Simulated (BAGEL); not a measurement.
# AlSiH3F2 (SMILES [F][Al]([F])[SiH3]) at RI-MP2/def2-SVP (density fitting with qzvpp-jkfit)

Aim: the energy change on altering one bond length of AlSiH3F2 at RI-MP2/def2-SVP (density fitting with qzvpp-jkfit), from 2 runs. 

Program for the calculation: BAGEL 1.2.2.

6 further runs of the same task are left out: 5 that didn't finish, 1 set aside as unsound or not needed.

## Step 1: The structure to begin with

The species is AlSiH3F2 (7 atoms), meant as a singlet with charge 0. As SMILES, `[F][Al]([F])[SiH3]`. Geometry: relaxed at PBE0-D4/def2-TZVP.

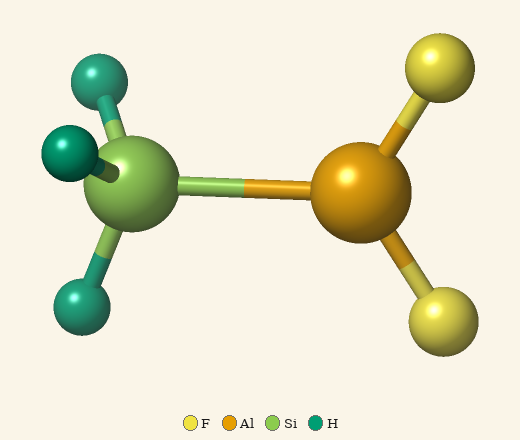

Viewed from a chosen angle; fluorine yellow, aluminium amber, silicon green, hydrogen teal.

## Step 2: A single-point energy at RI-MP2/def2-SVP (density fitting with qzvpp-jkfit)

Input file input.json:

```json
{ "bagel" : [

{
  "title" : "molecule",
  "basis" : "svp",
  "df_basis" : "qzvpp-jkfit",
  "angstrom" : true,
  "geometry" : [
    { "atom" : "F", "xyz" : [       1.132200,      -0.635500,       2.299300 ] },
    { "atom" : "Al", "xyz" : [       0.637500,      -0.942400,       0.762600 ] },
    { "atom" : "F", "xyz" : [       0.934400,      -2.446300,       0.169800 ] },
    { "atom" : "Si", "xyz" : [      -0.483600,       0.731300,      -0.597700 ] },
    { "atom" : "H", "xyz" : [       0.313100,       0.992200,      -1.826700 ] },
    { "atom" : "H", "xyz" : [      -0.649000,       2.003300,       0.152200 ] },
    { "atom" : "H", "xyz" : [      -1.823500,       0.229400,      -1.005000 ] }
  ]
},

{ "title" : "hf" },

{ "title" : "mp2", "ncore" : 12 }

]}
```

Run with:

```console
$ BAGEL_NUM_THREADS=1 BAGEL input.json > input.out
```

Output:

```text
* using 1 threads per process

  ===============================================================
  ===============================================================

  *** Geometry ***

  { "atom" : "F", "xyz" : [      2.139548,     -1.200921,      4.345047 ] },
  { "atom" : "Al", "xyz" : [      1.204700,     -1.780878,      1.441105 ] },
  { "atom" : "F", "xyz" : [      1.765760,     -4.622837,      0.320875 ] },
  { "atom" : "Si", "xyz" : [     -0.913872,      1.381957,     -1.129489 ] },
  { "atom" : "H", "xyz" : [      0.591673,      1.874986,     -3.451963 ] },
  { "atom" : "H", "xyz" : [     -1.226432,      3.785688,      0.287616 ] },
  { "atom" : "H", "xyz" : [     -3.445916,      0.433503,     -1.899175 ] },

  Number of auxiliary basis functions:      464

  Since a DF basis is specified, we compute 2- and 3-index integrals:
    o Being stored without compression. Storage requirement is 0.023 GB

  Number of basis functions:       79
  Number of electrons      :       48

    * METHOD: MOLECULE                             0.19

  *** RHF ***

  === Nuclear Repulsion ===
   196.2294800119

      * DIIS with orbital gradients will be used.

  === RHF iteration (svp) ===
      0       -731.00716219          0.02270730           0.06
      1       -731.18231946          0.01533942           0.05
      2       -731.29043407          0.00130645           0.05
      3       -731.29208627          0.00021870           0.05
      4       -731.29213494          0.00004800           0.05
      5       -731.29213819          0.00000950           0.06
      6       -731.29213834          0.00000210           0.05
      7       -731.29213834          0.00000085           0.05
      8       -731.29213834          0.00000026           0.05
      9       -731.29213834          0.00000008           0.05
     10       -731.29213834          0.00000002           0.05
     11       -731.29213834          0.00000001           0.05
    * SCF iteration converged.

    * Permanent dipole moment:
           (    0.308968,    -0.474398,     0.360120) a.u.

    * METHOD: HF                                   0.80

  *** RHF ***

  === Nuclear Repulsion ===
   196.2294800119

      * DIIS with orbital gradients will be used.

  === RHF iteration (svp) ===
      0       -731.29213834          0.00000000           0.05
    * SCF iteration converged.

    * Permanent dipole moment:
           (    0.308968,    -0.474397,     0.360120) a.u.

  === DF-MP2 calculation ===

    * freezing 12 orbitals
    * 3-index integral transformation done
    * assembly done

      MP2 correlation energy:   -0.5322910053      0.03

      MP2 total energy:       -731.8244293497

    * METHOD: MP2                                  0.14

  ===============================================================
```

It took 1.3 s on 1 thread of Arm Neoverse V1, shared host; peak memory 0.11 GiB.

## Step 3: The distorted shape, same level

Input file input.json:

```json
{ "bagel": [

{
  "title": "molecule",
  "basis": "svp",
  "df_basis": "qzvpp-jkfit",
  "angstrom": "true",
  "geometry": [
    { "atom": "F", "xyz": [       1.333178,      -0.560218,       2.360393 ] },
    { "atom": "Al", "xyz": [       0.838478,      -0.867118,       0.823693 ] },
    { "atom": "F", "xyz": [       1.135378,      -2.371018,       0.230893 ] },
    { "atom": "Si", "xyz": [      -0.282622,       0.806582,      -0.536607 ] },
    { "atom": "H", "xyz": [       0.514078,       1.067482,      -1.765607 ] },
    { "atom": "H", "xyz": [      -0.448022,       2.078582,       0.213293 ] },
    { "atom": "H", "xyz": [      -1.823500,       0.229400,      -1.005000 ] }
  ]
},

{
  "title": "hf"
},

{
  "title": "mp2",
  "ncore": 12
}

]}
```

Run with:

```console
$ BAGEL_NUM_THREADS=1 BAGEL input.json > input.out
```

Output:

```text
* using 1 threads per process

  ===============================================================
  ===============================================================

  *** Geometry ***

  { "atom" : "F", "xyz" : [      2.519341,     -1.058659,      4.460496 ] },
  { "atom" : "Al", "xyz" : [      1.584494,     -1.638616,      1.556554 ] },
  { "atom" : "F", "xyz" : [      2.145553,     -4.480575,      0.436325 ] },
  { "atom" : "Si", "xyz" : [     -0.534078,      1.524219,     -1.014040 ] },
  { "atom" : "H", "xyz" : [      0.971467,      2.017249,     -3.336514 ] },
  { "atom" : "H", "xyz" : [     -0.846639,      3.927951,      0.403065 ] },
  { "atom" : "H", "xyz" : [     -3.445916,      0.433503,     -1.899175 ] },

  Number of auxiliary basis functions:      464

  Since a DF basis is specified, we compute 2- and 3-index integrals:
    o Being stored without compression. Storage requirement is 0.023 GB

  Number of basis functions:       79
  Number of electrons      :       48

    * METHOD: MOLECULE                             0.20

  *** RHF ***

  === Nuclear Repulsion ===
   195.3796277134

      * DIIS with orbital gradients will be used.

  === RHF iteration (svp) ===
      0       -730.99217491          0.02271821           0.06
      1       -731.16816154          0.01537664           0.06
      2       -731.27702400          0.00129390           0.06
      3       -731.27871009          0.00022493           0.06
      4       -731.27876278          0.00005055           0.06
      5       -731.27876651          0.00001035           0.05
      6       -731.27876669          0.00000217           0.06
      7       -731.27876669          0.00000066           0.06
      8       -731.27876669          0.00000019           0.06
      9       -731.27876669          0.00000006           0.06
     10       -731.27876669          0.00000003           0.06
     11       -731.27876669          0.00000000           0.05
    * SCF iteration converged.

    * Permanent dipole moment:
           (    0.174150,    -0.508572,     0.311160) a.u.

    * METHOD: HF                                   0.81

  *** RHF ***

  === Nuclear Repulsion ===
   195.3796277134

      * DIIS with orbital gradients will be used.

  === RHF iteration (svp) ===
      0       -731.27876669          0.00000000           0.05
    * SCF iteration converged.

    * Permanent dipole moment:
           (    0.174150,    -0.508572,     0.311160) a.u.

  === DF-MP2 calculation ===

    * freezing 12 orbitals
    * 3-index integral transformation done
    * assembly done

      MP2 correlation energy:   -0.5325654788      0.03

      MP2 total energy:       -731.8113321737

    * METHOD: MP2                                  0.15

  ===============================================================
```

It took 1.3 s on 1 thread of Arm Neoverse V1, shared host; peak memory 0.11 GiB.

## Step 4: Summary of results

At RI-MP2/def2-SVP (density fitting with qzvpp-jkfit), 12 core orbitals frozen:

| quantity | value |
| --- | --- |
| first shape: total energy | -731.82443 Eh |
| first shape: correlation energy (12 core orbitals frozen) | -532.3 mEh |
| distorted shape: total energy | -731.81133 Eh |
| distorted shape: correlation energy (12 core orbitals frozen) | -532.6 mEh |
| energy change with the Si4–H7 bond stretched from 1.488 to 1.711 Å | 0.356 eV |

With the Si4–H7 bond stretched from 1.488 to 1.711 Å the energy rises by 0.36 eV (8.2 kcal/mol). The first shape isn't relaxed at this level, so the change isn't measured from a minimum.
